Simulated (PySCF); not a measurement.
# Geometry relaxation of Ga2H4O5

Ga2H4O5, computed with PBE0-D3(BJ)/def2-SVP geometry optimisation, gas phase (PySCF 2.14.0).

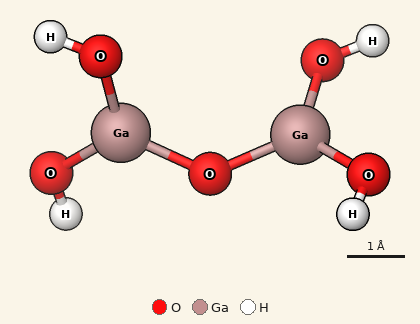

Fig. 1: The structure as given in the input (ball-and-stick view, seen at a tilt). Sticks mark near contacts. Bond lengths as drawn: Ga–O 1.73 to 1.74 Å and H–O 0.96 Å.

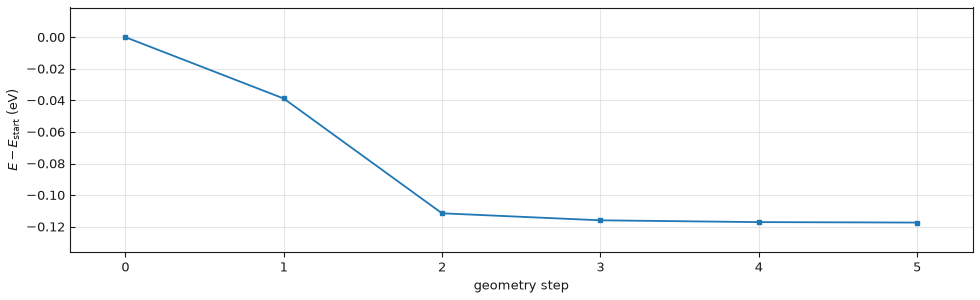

Fig. 2: Progress of the relaxation, step by step (steps are counted from 0).

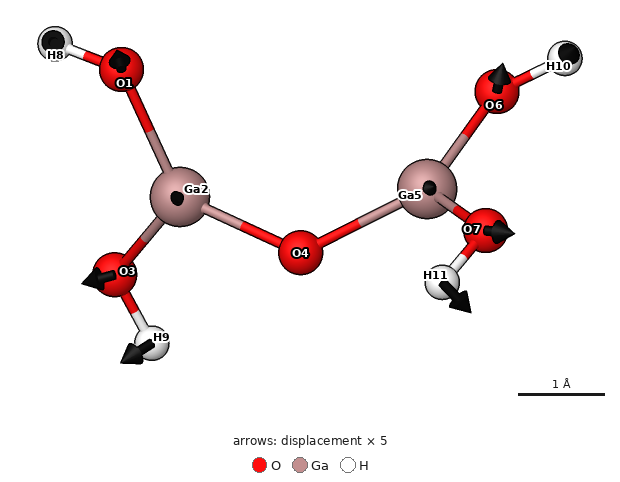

Fig. 3: The starting structure with the displacements as black arrows, magnified 5 times (ball-and-stick view, seen at a tilt). The two geometries are laid on each other by the best rigid fit. After 5 geometry steps the energy has fallen by 0.117 eV. The largest force component goes from 0.98 to 0.018 eV/Å. H11 moves most after the best rigid fit: 0.11 Å. Largest moves by element: H 0.11 Å, O 0.09 Å, Ga 0.03 Å. Among the contacts that change: Ga5–O6 1.732 → 1.772 Å, Ga5–O7 1.739 → 1.775 Å, Ga2–O3 1.739 → 1.775 Å, O1–H8 0.958 → 0.963 Å. Among the angles that change: Ga2–O3–H9 117.5° → 113.5°, Ga5–O6–H10 115.7° → 113.1°. (Atoms are counted from 1 in the order of the input.)

These pictures come from the run below.

## Input
```
{"job": {"xc": "PBE0", "basis": "def2-SVP", "d3": "d3bj", "grid": 1, "kind": "geom"}, "charge": 0, "multiplicity": 1}
O     -1.506796     1.826835     0.881127
Ga    -1.558321     0.341108    -0.008462
O     -2.974790    -0.101680    -0.914219
O     -0.218797    -0.772788     0.079039
Ga     1.507273    -0.527981     0.021830
O      2.190956     0.545558    -1.153207
O      2.531127    -1.441838     1.089219
H     -2.275767     2.391547     0.792196
H     -2.941407    -0.916711    -1.416798
H      3.142607     0.650793    -1.115338
H      2.103915    -1.994844     1.744615
```

The first line tells a small driver script what to run in PySCF; the rest is the geometry in Å.

Launched with:
```bash
OMP_NUM_THREADS=1 python <driver script> task.json out
```

## Output
```
step   0  E = -4226.72390399  max force = 0.019134
step   1  E = -4226.72533122  max force = 0.014660
step   2  E = -4226.72800270  max force = 0.003471
step   3  E = -4226.72816578  max force = 0.000847
step   4  E = -4226.72820783  max force = 0.000469
step   5  E = -4226.72821807  max force = 0.000351
optimisation converged
```

## Trajectory as extended XYZ (Å, eV, eV/Å), 6 frames, from step=0 to step=5
```
11
Properties=species:S:1:pos:R:3:forces:R:3 step=0 energy=-115015.01575
O    -1.5068    1.8268    0.8811    0.1990   0.8748   0.6146
Ga   -1.5583    0.3411   -0.0085    0.1485  -0.4227  -0.1730
O    -2.9748   -0.1017   -0.9142   -0.9839   0.0105  -0.4609
O    -0.2188   -0.7728    0.0790   -0.1199  -0.4275   0.0479
Ga    1.5073   -0.5280    0.0218   -0.3427  -0.2342   0.2486
O     2.1910    0.5456   -1.1532    0.2544   0.7129  -0.7943
O     2.5311   -1.4418    1.0892    0.8852  -0.3854   0.5099
H    -2.2758    2.3916    0.7922   -0.1657   0.1009  -0.0342
H    -2.9414   -0.9167   -1.4168    0.0933  -0.1555  -0.0323
H     3.1426    0.6508   -1.1153    0.1938   0.0022   0.0163
H     2.1039   -1.9948    1.7446   -0.1619  -0.0758   0.0573
11
Properties=species:S:1:pos:R:3:forces:R:3 step=1 energy=-115015.05459
O    -1.5792    1.8551    0.9150   -0.0087  -0.7538  -0.4518
Ga   -1.6114    0.3006   -0.0072   -0.0457   0.1788   0.0794
O    -3.0961   -0.1517   -0.9339    0.6742   0.2045   0.4280
O    -0.2012   -0.8025    0.0920    0.1216   0.4241  -0.0517
Ga    1.5742   -0.5533    0.0439    0.1314   0.1069  -0.1142
O     2.2840    0.5689   -1.1833   -0.3630  -0.5405   0.5923
O     2.6783   -1.4770    1.1379   -0.4963   0.4340  -0.4886
H    -2.3847    2.3644    0.7725   -0.0203   0.0078  -0.0002
H    -2.9865   -0.9979   -1.3808   -0.0106  -0.0308  -0.0189
H     3.2426    0.6166   -1.0985    0.0207  -0.0001  -0.0015
H     2.1791   -2.0350    1.7442   -0.0032  -0.0308   0.0272
11
Properties=species:S:1:pos:R:3:forces:R:3 step=2 energy=-115015.12728
O    -1.5509    1.8278    0.8913   -0.0609  -0.1564  -0.1352
Ga   -1.5860    0.2935   -0.0105   -0.0478   0.1021   0.0508
O    -3.0534   -0.1565   -0.9152    0.1785  -0.0190   0.0676
O    -0.1982   -0.8004    0.0892    0.0055   0.0225  -0.0119
Ga    1.5516   -0.5395    0.0428    0.1026   0.0521  -0.0559
O     2.2481    0.5719   -1.1610   -0.0338  -0.1346   0.1622
O     2.6418   -1.4464    1.1226   -0.1631   0.0687  -0.0644
H    -2.3581    2.3360    0.7520    0.0260   0.0260   0.0317
H    -2.9498   -1.0061   -1.3584   -0.0516   0.0152  -0.0105
H     3.2069    0.6229   -1.0749   -0.0125   0.0310  -0.0414
H     2.1470   -2.0149    1.7236    0.0571  -0.0076   0.0070
11
Properties=species:S:1:pos:R:3:forces:R:3 step=3 energy=-115015.13172
O    -1.5491    1.8243    0.8711   -0.0419  -0.0026  -0.0308
Ga   -1.5833    0.2880   -0.0134   -0.0077   0.0313   0.0151
O    -3.0455   -0.1695   -0.9111    0.0322  -0.0416  -0.0068
O    -0.1962   -0.8021    0.0898   -0.0122  -0.0279  -0.0029
Ga    1.5500   -0.5349    0.0477    0.0318   0.0162  -0.0106
O     2.2397    0.5818   -1.1445    0.0291  -0.0163   0.0292
O     2.6371   -1.4390    1.1231   -0.0436  -0.0053   0.0171
H    -2.3534    2.3381    0.7382    0.0212   0.0119   0.0198
H    -2.9538   -1.0211   -1.3523   -0.0309   0.0130  -0.0026
H     3.1984    0.6434   -1.0680   -0.0151   0.0209  -0.0284
H     2.1551   -2.0208    1.7212    0.0370   0.0002   0.0009
11
Properties=species:S:1:pos:R:3:forces:R:3 step=4 energy=-115015.13287
O    -1.5526    1.8258    0.8514   -0.0122   0.0241   0.0026
Ga   -1.5839    0.2828   -0.0183    0.0067  -0.0028  -0.0022
O    -3.0450   -0.1865   -0.9092   -0.0110  -0.0205  -0.0129
O    -0.1938   -0.8036    0.0908   -0.0078  -0.0170  -0.0005
Ga    1.5521   -0.5302    0.0547   -0.0030  -0.0007   0.0070
O     2.2365    0.5954   -1.1298    0.0213   0.0136  -0.0080
O     2.6397   -1.4353    1.1268    0.0036  -0.0082   0.0187
H    -2.3552    2.3429    0.7236    0.0053   0.0003   0.0039
H    -2.9625   -1.0406   -1.3463   -0.0068   0.0014   0.0012
H     3.1947    0.6671   -1.0626   -0.0069   0.0072  -0.0097
H     2.1688   -2.0297    1.7207    0.0108   0.0026  -0.0001
11
Properties=species:S:1:pos:R:3:forces:R:3 step=5 energy=-115015.13314
O    -1.5566    1.8280    0.8305    0.0081   0.0144   0.0087
Ga   -1.5849    0.2766   -0.0244    0.0059  -0.0111  -0.0067
O    -3.0468   -0.2066   -0.9069   -0.0171   0.0012  -0.0046
O    -0.1910   -0.8052    0.0916   -0.0011  -0.0045   0.0000
Ga    1.5547   -0.5240    0.0619   -0.0118  -0.0030   0.0083
O     2.2339    0.6127   -1.1152    0.0011   0.0133  -0.0117
O     2.6448   -1.4301    1.1306    0.0180   0.0017   0.0058
H    -2.3596    2.3445    0.7053   -0.0072  -0.0052  -0.0063
H    -2.9689   -1.0643   -1.3371    0.0081  -0.0077   0.0023
H     3.1915    0.6925   -1.0534    0.0015  -0.0020   0.0033
H     2.1818   -2.0358    1.7188   -0.0055   0.0028   0.0008
```

## Results in brief

| quantity | value |
| --- | --- |
| outcome | converged |
| total energy | −4226.728218 hartree |
| dipole moment | 1.23 D |
| point group | C2 |
| hardware | 1 CPU thread, shared host |
| wall time | 86 s |
| peak memory | 0.7 GiB |

Hardware used: one thread of Arm Neoverse V2. The machine was shared with other jobs.
